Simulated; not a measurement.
**Single-point calculation of SiC**

The run: single-point calculation of SiC (4 atoms in the cell). Method and program: DFT, PBE, plane waves, norm-conserving potentials, no spin polarisation.

The structure was built on a prototype by a generator; it need not be a known phase. Figures and captions count atoms from 1; the log counts them from 0 in places.

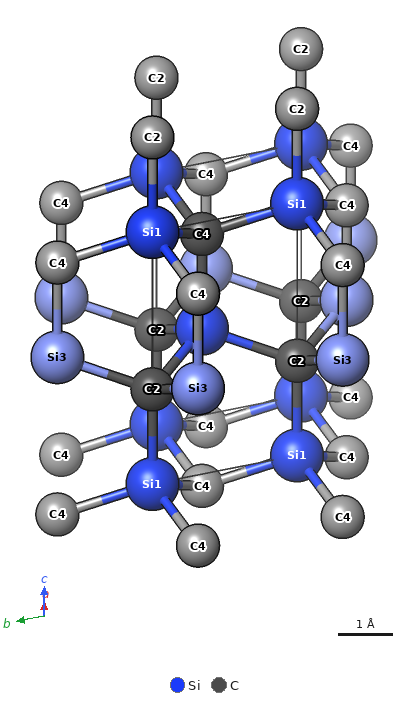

**Figure 1.** The structure (ball-and-stick view of the cell of the calculation, seen at an oblique angle; neighbours outside the cell are drawn fainter; atoms are numbered from 1 in the order of the input).

Key numbers

| quantity | value |
| --- | --- |
| outcome | converged |
| space group (tolerance 0.01 Å) | P6₃mc (186) |
| electrons treated | 16 |
| free energy | −555.8698 eV |
| Fermi energy | 10.703 eV |
| gap on the k-point mesh | 2.22 eV |
| pressure | 3.98 GPa |
| largest force (length of the vector) | 0.015 eV/Å |
| hardware | 1 thread of AMD EPYC (Zen 3), 189 GiB of memory available, shared host |
| wall time | 7.7 s |
| peak memory | 0.31 GiB |

Notes

Settings chosen away from the usual ones: scf.occupations.method set to methfessel_paxton (from gaussian); scf.occupations.width set to 0.1 (from 0.02); hamiltonian.pseudopotentials set to {"kind": "nc", "accuracy": "standard"}. These settings are looser than, or depart from, a standard set-up, so the numbers are not reference values for this system. Warnings of the run: the cutoff is below the recommended one.

Input
```yaml
crystal:
  lattice:
    - [3.0919380072, 2.896e-07, 0.0]
    - [-1.5459692545, 2.6776967164, 0.0]
    - [0.0, 0.0, 5.0742901928]
  atoms:
    - { symbol: Si, position: [0.0, 0.0, -0.0004184553] }
    - { symbol: C, position: [0.0, 0.0, 0.3754184553] }
    - { symbol: Si, position: [0.3333333333, 0.6666666667, 0.4995815447] }
    - { symbol: C, position: [0.3333333333, 0.6666666667, 0.8754184553] }
basis:
  ecutwfc: 420
kpoints:
  mp_grid: { grid: [12, 12, 6] }
hamiltonian:
  xc: pbe
  pseudopotentials: { kind: nc, accuracy: standard }
scf:
  occupations: { method: methfessel_paxton, width: 0.1 }
output:
  forces: true
  eigenvalues: true
  stress: true
```

Run as:
```bash
dft run input.yaml --threads 1 --pin off --max-ram 2560MiB --backend cpu --events-out ev --progress --plain --runs-dir out
```

What the program printed
```
Warning: basis.ecutwfc = 420 eV is below the records' recommended 1115.666836 eV, and the density's cutoff is lower with it unless basis.ecutrho_ratio is high enough to keep the records' density cutoff: compare with a run at a higher cutoff
Engine: dft, x86_64-unknown-linux-gnu
Pseudopotentials: kind: nc
Pseudopotential: Si, nc, valence charge 4, recommended cutoff 489.804952 eV (normal), Si.nc.paw (PseudoDojo's, or run here from an input of PseudoDojo's; its table is named by hamiltonian.pseudopotentials.accuracy)
Pseudopotential: C, nc, valence charge 4, recommended cutoff 1115.666836 eV (normal), C.nc.paw (PseudoDojo's, or run here from an input of PseudoDojo's; its table is named by hamiltonian.pseudopotentials.accuracy)
Functional definition: PBE
  parameter kappa = 0.804
  parameter beta = 0.06672455060314922
  exchange = pbe_x(kappa = kappa, mu = beta*pi^2/3)
  correlation = pbe_c(beta = beta)
Crystal: 4 atoms, lattice volume = 42.011 Å³
Basis set: ecut = 420 eV, 809 PW (Γ), exchange–correlation on 48×48×72 points (8 copies of the dense FFT grid, shifted against one another)
Bands: 12, of which v1, the nominal top of the filled ones, is band 8 counted from 1 (7 counted from 0)
Symmetry: 12 space group operations
Space group: P63mc (ITA 186), of the structure as read, at distance tolerance 3.5e-5 Å
k-points: 76 of 864 (time reversal used)
Non-local potential: Si, projectors of the file, l = 0: 2, l = 1: 2, l = 2: 2
Non-local potential: C, projectors of the file, l = 0: 2, l = 1: 2
Initial density: superposition of atomic densities (chi_scale 0.1, normalization cell, long waves kept (reshape's long-wave potential 0.00 eV rms))
Initial wavefunctions: pseudopotential atomic-orbital guess
Functional: x = pbe(κ = 0.804, μ = 0.2195149727645171), c = pbe(β = 0.06672455060314922)
SCF iter   1: F=—  HF=-557.977480 eV  |F-HF|=—  |Δ(HF+E_count)|=         —  Δρ=1.20e-1  dr2=6.99e0  ethr=3.10e-3  ⟨swp⟩=5.6  Hψ=5975  notcnv=0
preconditioner: auto → none  [insulator: Δε(μ)=3.928 eV  Ē_g=12.557 eV  σ=0.100 eV  W_gap=1.00  n_scr=2 (ndim 8)  ℏωp=22.9 eV  f_vac=0.000  D(μ)=-0.00/eV (n_scr^D=0)  ε∞_Penn≈4.3]
SCF iter   2: F=—  HF=-555.953590 eV  |F-HF|=—  |Δ(HF+E_count)|=    2.02e0  S|Δr|=    0.00e0  Δρ=4.21e-2  dr2=4.02e-1  ethr=3.10e-3  ⟨swp⟩=3.3  Hψ=2832  notcnv=0
SCF iter   3: F=—  HF=-555.876110 eV  |F-HF|=—  |Δ(HF+E_count)|=   7.75e-2  S|Δr|=    0.00e0  Δρ=1.84e-2  dr2=7.51e-2  ethr=2.51e-3  ⟨swp⟩=2.9  Hψ=1842  notcnv=0
SCF iter   4: F=—  HF=-555.869829 eV  |F-HF|=—  |Δ(HF+E_count)|=   6.28e-3  S|Δr|=    0.00e0  Δρ=4.20e-3  dr2=4.04e-3  ethr=4.69e-4  ⟨swp⟩=1.0  Hψ=912  notcnv=0
SCF iter   5: F=—  HF=-555.869798 eV  |F-HF|=—  |Δ(HF+E_count)|=   3.12e-5  S|Δr|=    0.00e0  Δρ=3.96e-4  dr2=3.74e-5  ethr=2.52e-5  ⟨swp⟩=1.8  Hψ=1298  notcnv=0
SCF iter   6: F=—  HF=-555.869826 eV  |F-HF|=—  |Δ(HF+E_count)|=   2.85e-5  S|Δr|=    0.00e0  Δρ=5.29e-5  dr2=7.82e-7  ethr=2.34e-7  ⟨swp⟩=2.0  Hψ=1482  notcnv=0
SCF iter   7: F=-555.869826 eV  HF=-555.869826 eV  |F-HF|=4.65e-9  |Δ(HF+E_count)|=   5.61e-8  S|Δr|=    0.00e0  Δρ=8.13e-6  dr2=1.49e-8  ethr=6.25e-10  ⟨swp⟩=6.1  Hψ=4843  notcnv=0
SCF 1 converged in 7 iterations: F = -555.869826 eV  dr2 = 1.49e-8
SCF converged after 7 iterations
Stability not checked: this state was not tested for a lower state beside it, because cold or Methfessel-Paxton smearing, or corrected tetrahedra, fill the levels in a way that the test cannot read (fill_not_monotonic; see scf.lower_state_search)
Free energy (F): -555.869826 eV
Harris-Foulkes:  -555.869826 eV  (|F-HF|=4.65e-9)
Internal energy: -555.869826 eV  (E = F + TS)
E sigma→0 (E₀):  -555.869826 eV
Fermi energy:    10.703261 eV
Step filling:    the computed levels leave a gap of 2.2195 eV = 22.2 smearing widths at the electron count; against every level under it full and every level over it empty, smearing changes F+E_penalty+E_count by +4.22e-55 meV and its σ→0 estimate by -2.57e-53 meV
--- Per-component energies (eV) ---
  E_band       = 55.822321
  E_kinetic    = 307.699442
  E_local      = -177.865197  (includes V_loc(G=0)·N_el)
  E_nonlocal   = 21.866819
  E_hartree    = 62.425653
  E_xc         = -204.099772
  E_vxc        = -220.729126  (∫ρ·V_xc dr)
  E_ewald      = -565.896771
  E_smearing   = 0.000000  (= −TS)
  E_closure    = 0.000000  (closes the sum)
  Σ components = -555.869826   (vs F -555.869826, Δ=0.00e0)
--- Forces (eV/Å), atoms counted from 1 ---
  atom   1  Si    -0.00000000     0.00000000     0.01501263
  atom   2  C     -0.00000000     0.00000000    -0.01506646
  atom   3  Si     0.00000000    -0.00000000     0.01501263
  atom   4  C      0.00000000    -0.00000000    -0.01506646
  max |Σ_I F_I| component: 1.08e-4 eV/Å
--- Stress (GPa, compression-positive) ---
        4.009737      -0.000000       0.000000
       -0.000000       4.009737      -0.000000
        0.000000      -0.000000       3.923604
  P = ⅓ Tr σ = 3.9810 GPa (39.810 kbar)
--- Band table (eV; the first three rows and the last of 76) ---
  k-point 0: bands = ["-6.0363", "-2.5514", "0.8691", "8.2668", "8.2668", "9.4998", "9.5935", "9.5935", "14.1448", "15.4966", "16.0699", "16.0699"]
  k-point 1: bands = ["-5.9046", "-3.0779", "1.6086", "8.3266", "8.3266", "8.7201", "9.4863", "9.4863", "14.2666", "16.0668", "16.1202", "16.1202"]
  k-point 2: bands = ["-5.5094", "-4.0103", "3.1968", "7.0302", "8.5370", "8.5370", "9.2129", "9.2129", "14.6421", "15.9894", "16.3329", "16.3329"]
  k-point 75: bands = ["-1.3656", "-1.3656", "1.7862", "1.7862", "3.9368", "3.9368", "7.8253", "7.8253", "14.4799", "14.4799", "15.5635", "15.5635"]
```
